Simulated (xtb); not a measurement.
# GFN2-xTB run of CH4F2GaO− (SMILES C[O][GaH-]([F])[F])

We compute ionisation energies of CH4F2GaO−. 

Program for the calculation: xtb 6.7.1.

1 further run of the same task is left out (set aside as unsound or not needed).

## 1. The system as given

The species is CH4F2GaO− (9 atoms), meant as a singlet with charge -1. As SMILES, `C[O][GaH-]([F])[F]`. Geometry: embedded from SMILES. This is one conformer, not always the lowest.

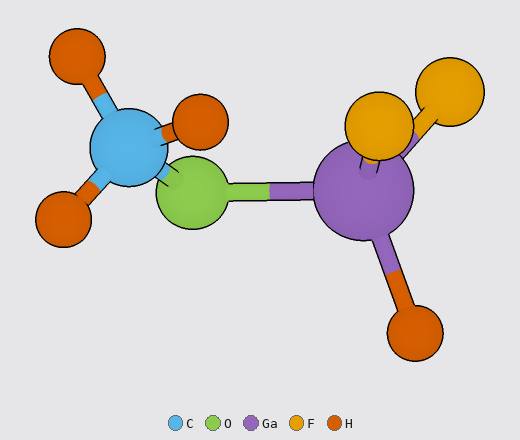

Viewed from a chosen angle; carbon blue, oxygen green, gallium purple, fluorine amber, hydrogen orange.

## 2. Ionisation energies at GFN2-xTB

File mol.xyz:

```xyz
9

C     -1.289041   -0.331207    0.143100
O     -0.443876   -0.294930   -0.958811
Ga     1.208762    0.243587   -0.356441
F      1.747218    1.745549   -1.147886
F      1.055127    0.552932    1.394564
H     -2.125751    0.409600    0.062683
H     -0.714440   -0.005919    1.039626
H     -1.684510   -1.351883    0.339806
H      2.246510   -0.967730   -0.516640
```

File run_xtb.py:

```python
from pathlib import Path
import subprocess as sp
from rdkit import Chem
from rdkit.Chem import AllChem

smiles = "C[O][GaH-]([F])[F]"
molecule = Chem.AddHs(Chem.MolFromSmiles(smiles))
params = AllChem.ETKDGv3()
params.randomSeed = 798
AllChem.EmbedMolecule(molecule, params)
Path("mol.xyz").write_text(Chem.MolToXYZBlock(molecule))

cmd = ["xtb", "mol.xyz", "--json", "--dipole", "--chrg", "-1", "--gfn", "2", "--vip"]
with open("xtb.out", "w") as log:
    sp.run(cmd, stdout=log, stderr=sp.DEVNULL)
print(open("xtb.out").read())
```

On the command line:

```console
$ python run_xtb.py
```

The log of the run:

```text
* xtb version 6.7.1
   ID    Z sym.   atoms
    1    6 C      1
    2    8 O      2
    3   31 Ga     3
    4    9 F      4, 5
    5    1 H      6-9

           -------------------------------------------------
          |                Calculation Setup                |
           -------------------------------------------------

          program call               : xtb mol.xyz --json --dipole --chrg -1 --gfn 2 --vip
          coordinate file            : mol.xyz
          omp threads                :                     1

molecular fragmentation (1/2 indicates fragments):
111111122
# atoms in fragment 1/2:     7     2
 fragment masses (1/2) :      137.75        2.02
CMA distance (Bohr)    :   3.092
constraining FC (au)   :  0.0500

           -------------------------------------------------
          |                 G F N 2 - x T B                 |
           -------------------------------------------------

      * Hamiltonian:
        H0-scaling (s, p, d)           1.850000    2.230000    2.230000
        zeta-weighting                 0.500000
      * Dispersion:
        s8                             2.700000
        a1                             0.520000
        a2                             5.000000
        s9                             5.000000
      * Repulsion:
        kExp                           1.500000    1.000000
        rExp                           1.000000
      * Coulomb:
        alpha                          2.000000
        third order                    shell-resolved
        anisotropic                    true
        a3                             3.000000
        a5                             4.000000
        cn-shift                       1.200000
        cn-exp                         4.000000
        max-rad                        5.000000

          ...................................................
          :                      SETUP                      :
          :.................................................:
          :  # basis functions                  30          :
          :  # atomic orbitals                  29          :
          :  # shells                           15          :
          :  # electrons                        32          :
          :  max. iterations                   250          :
          :  Hamiltonian                  GFN2-xTB          :
          :  restarted?                      false          :
          :  GBSA solvation                  false          :
          :  PC potential                    false          :
          :  electronic temp.          300.0000000     K    :
          :  accuracy                    1.0000000          :
          :  -> integral cutoff          0.2500000E+02      :
          :  -> integral neglect         0.1000000E-07      :
          :  -> SCF convergence          0.1000000E-05 Eh   :
          :  -> wf. convergence          0.1000000E-03 e    :
          :  Broyden damping             0.4000000          :
          :  net charge                         -1          :
          :  unpaired electrons                  0          :
          ...................................................

 iter      E             dE          RMSdq      gap      omega  full diag
   1    -19.2813089 -0.192813E+02  0.792E+00    8.07       0.0  T
   2    -19.3688676 -0.875587E-01  0.534E+00    7.54       1.0  T
   3    -19.3704989 -0.163134E-02  0.185E+00    7.40       1.0  T
   4    -19.3710518 -0.552834E-03  0.845E-01    7.50       1.0  T
   5    -19.3711267 -0.749477E-04  0.368E-01    7.51       1.0  T
   6    -19.3711412 -0.144549E-04  0.801E-02    7.52       1.0  T
   7    -19.3711433 -0.214744E-05  0.251E-02    7.52       1.3  T
   8    -19.3711435 -0.216980E-06  0.651E-03    7.52       5.1  T
   9    -19.3711436 -0.231836E-07  0.203E-03    7.52      16.4  T
  10    -19.3711436 -0.175642E-08  0.644E-04    7.52      51.7  T
  11    -19.3711436 -0.190123E-08  0.278E-04    7.52     120.0  T

   *** convergence criteria satisfied after 11 iterations ***

         #    Occupation            Energy/Eh            Energy/eV
      -------------------------------------------------------------
         1        2.0000           -0.6025272             -16.3956
       ...           ...                  ...                  ...
        10        2.0000           -0.2931326              -7.9765
        11        2.0000           -0.2910095              -7.9188
        12        2.0000           -0.2877749              -7.8308
        13        2.0000           -0.2821371              -7.6773
        14        2.0000           -0.2683893              -7.3032
        15        2.0000           -0.2409726              -6.5572
        16        2.0000           -0.2310585              -6.2874 (HOMO)
        17                          0.0453910               1.2352 (LUMO)
        18                          0.1356779               3.6920
        19                          0.1570926               4.2747
        20                          0.1936438               5.2693
        21                          0.2418377               6.5807
       ...                                ...                  ...
        29                          1.2958053              35.2607
      -------------------------------------------------------------
                  HL-Gap            0.2764496 Eh            7.5226 eV
             Fermi-level           -0.0928338 Eh           -2.5261 eV

 SCC (total)                   0 d,  0 h,  0 min,  0.004 sec
 SCC setup                      ...        0 min,  0.000 sec (  1.577%)
 Dispersion                     ...        0 min,  0.000 sec (  0.638%)
 classical contributions        ...        0 min,  0.000 sec (  0.340%)
 integral evaluation            ...        0 min,  0.001 sec ( 15.979%)
 iterations                     ...        0 min,  0.002 sec ( 49.515%)
 molecular gradient             ...        0 min,  0.001 sec ( 30.174%)
 printout                       ...        0 min,  0.000 sec (  1.600%)

         :::::::::::::::::::::::::::::::::::::::::::::::::::::
         ::                     SUMMARY                     ::
         :::::::::::::::::::::::::::::::::::::::::::::::::::::
         :: total energy             -19.310982037799 Eh    ::
         :: gradient norm              0.049664903497 Eh/a0 ::
         :: HOMO-LUMO gap              7.522575389299 eV    ::
         ::.................................................::
         :: SCC energy               -19.371141150883 Eh    ::
         :: -> isotropic ES            0.184365716651 Eh    ::
         :: -> anisotropic ES         -0.001618519059 Eh    ::
         :: -> anisotropic XC          0.000161232414 Eh    ::
         :: -> dispersion             -0.004790006318 Eh    ::
         :: repulsion energy           0.060159113084 Eh    ::
         :: add. restraining           0.000000000000 Eh    ::
         :: total charge              -1.000000000000 e     ::
         :::::::::::::::::::::::::::::::::::::::::::::::::::::

           -------------------------------------------------
          |        vertical delta SCC IP calculation        |
           -------------------------------------------------

 iter      E             dE          RMSdq      gap      omega  full diag
   1    -18.9862151 -0.189862E+02  0.261E+00    7.52       0.0  T
   2    -18.9681259  0.180892E-01  0.436E+00    7.91       1.0  T
   3    -19.0082290 -0.401031E-01  0.305E+00    7.91       1.0  T
   4    -18.9392668  0.689622E-01  0.267E+00    7.84       1.0  T
   5    -19.0202084 -0.809416E-01  0.959E-01    7.76       1.0  T
   6    -19.0225500 -0.234163E-02  0.648E-01    7.82       1.0  T
   7    -19.0224789  0.711072E-04  0.414E-01    7.82       1.0  T
   8    -19.0230626 -0.583686E-03  0.342E-01    7.85       1.0  T
   9    -19.0232439 -0.181313E-03  0.151E-01    7.84       1.0  T
  10    -19.0232101  0.337955E-04  0.153E-01    7.84       1.0  T
  11    -19.0232619 -0.518378E-04  0.154E-01    7.85       1.0  T
  12    -19.0232969 -0.349686E-04  0.888E-02    7.85       1.0  T
  13    -19.0233248 -0.279106E-04  0.162E-02    7.85       2.1  T
  14    -19.0233254 -0.570290E-06  0.593E-03    7.85       5.6  T
  15    -19.0233254 -0.533868E-07  0.284E-03    7.85      11.7  T
  16    -19.0233254 -0.259576E-07  0.537E-04    7.85      62.1  T
  17    -19.0233254 -0.262483E-08  0.642E-05    7.85     518.8  T
     SCC iter.                  ...        0 min,  0.003 sec
     gradient                   ...        0 min,  0.001 sec
------------------------------------------------------------------------
empirical IP shift (eV):    4.8455
delta SCC IP (eV):    4.6191
------------------------------------------------------------------------
           -------------------------------------------------
          |                Property Printout                |
           -------------------------------------------------

    * Orbital Energies and Occupations

         #    Occupation            Energy/Eh            Energy/eV
      -------------------------------------------------------------
         1        2.0000           -0.8091073             -22.0169
       ...           ...                  ...                  ...
         4        2.0000           -0.6698328             -18.2271
         5        2.0000           -0.6140685             -16.7097
         6        2.0000           -0.5874279             -15.9847
         7        2.0000           -0.5819140             -15.8347
         8        2.0000           -0.5527964             -15.0424
         9        2.0000           -0.5032315             -13.6936
        10        2.0000           -0.4998474             -13.6015
        11        2.0000           -0.4948144             -13.4646
        12        2.0000           -0.4891487             -13.3104
        13        2.0000           -0.4815450             -13.1035
        14        2.0000           -0.4809131             -13.0863
        15        1.9921           -0.4699618             -12.7883
        16        1.0079           -0.4607868             -12.5386 (HOMO)
        17                         -0.1724312              -4.6921 (LUMO)
        18                         -0.0698294              -1.9002
        19                         -0.0512865              -1.3956
        20                         -0.0164491              -0.4476
        21                          0.0343447               0.9346
        22                          0.0554375               1.5085
        23                          0.0955872               2.6011
        24                          0.1063648               2.8943
        25                          0.1501458               4.0857
        26                          0.3600795               9.7983
        27                          0.8267707              22.4976
       ...                                ...                  ...
        29                          1.0887999              29.6278
      -------------------------------------------------------------
                  HL-Gap            0.2883556 Eh            7.8466 eV
             Fermi-level           -0.3909916 Eh          -10.6394 eV

     #   Z          covCN         q      C6AA      α(0)
     1   6 C        3.883     0.043    19.811     6.328
     2   8 O        1.602    -0.235    17.939     5.716
     3  31 Ga       3.296     0.153   214.847    32.871
     4   9 F        0.692    -0.223    11.494     4.003
     5   9 F        0.692    -0.278    12.084     4.104
     6   1 H        0.920     0.116     1.643     2.004
     7   1 H        0.925     0.192     1.141     1.671
     8   1 H        0.921     0.079     1.989     2.206
     9   1 H        0.888     0.153     1.375     1.835

 Mol. C6AA /au·bohr⁶  :       1171.868167
 Mol. C8AA /au·bohr⁸  :      56747.847054
 Mol. α(0) /au        :         60.738032

Wiberg/Mayer (AO) data.
largest (>0.10) Wiberg bond orders for each atom

 ---------------------------------------------------------------------------
     #   Z sym  total        # sym  WBO       # sym  WBO       # sym  WBO
 ---------------------------------------------------------------------------
     1   6 C    3.933 --     2 O    1.116     8 H    0.963     6 H    0.899
                             7 H    0.792
     2   8 O    2.306 --     1 C    1.116     3 Ga   0.843
     3  31 Ga   3.712 --     4 F    1.101     5 F    1.006     2 O    0.843
                             9 H    0.627
     4   9 F    1.324 --     3 Ga   1.101
     5   9 F    1.252 --     3 Ga   1.006
     6   1 H    0.983 --     1 C    0.899
     7   1 H    0.953 --     1 C    0.792
     8   1 H    0.992 --     1 C    0.963
     9   1 H    0.932 --     3 Ga   0.627
 ---------------------------------------------------------------------------

Topologies differ in total number of bonds
Writing topology from bond orders to xtbtopo.mol

molecular dipole:
                 x           y           z       tot (Debye)
 q only:       -1.176      -1.246       0.379
   full:       -1.317      -1.380       0.338       4.925
molecular quadrupole (traceless):
                xx          xy          yy          xz          yz          zz
 q only:        5.347      -5.702      -1.849      -2.761       1.038      -3.498
  q+dip:        4.916      -7.404      -0.663      -2.047       1.219      -4.253
   full:        6.087      -6.843      -2.044      -2.189       1.450      -4.044

           -------------------------------------------------
          | TOTAL ENERGY              -18.963163908943 Eh   |
          | GRADIENT NORM               0.043793505017 Eh/α |
          | HOMO-LUMO GAP               7.846555598452 eV   |
           -------------------------------------------------

------------------------------------------------------------------------
------------------------------------------------------------------------
 total:
 * wall-time:     0 d,  0 h,  0 min,  0.016 sec
 *  cpu-time:     0 d,  0 h,  0 min,  0.016 sec
 * ratio c/w:     1.000 speedup
 SCF:
 * wall-time:     0 d,  0 h,  0 min,  0.009 sec
 *  cpu-time:     0 d,  0 h,  0 min,  0.009 sec
 * ratio c/w:     1.000 speedup
```

Wall time 0.21 s (1 thread of Intel Xeon Platinum 8488C (Sapphire Rapids), shared host).

## 3. Results

Level: GFN2-xTB.

| quantity | value |
| --- | --- |
| total energy | -19.31098 Eh |
| dispersion energy | -12.58 kJ/mol |
| vertical ionisation energy (program's own) | 4.62 eV |
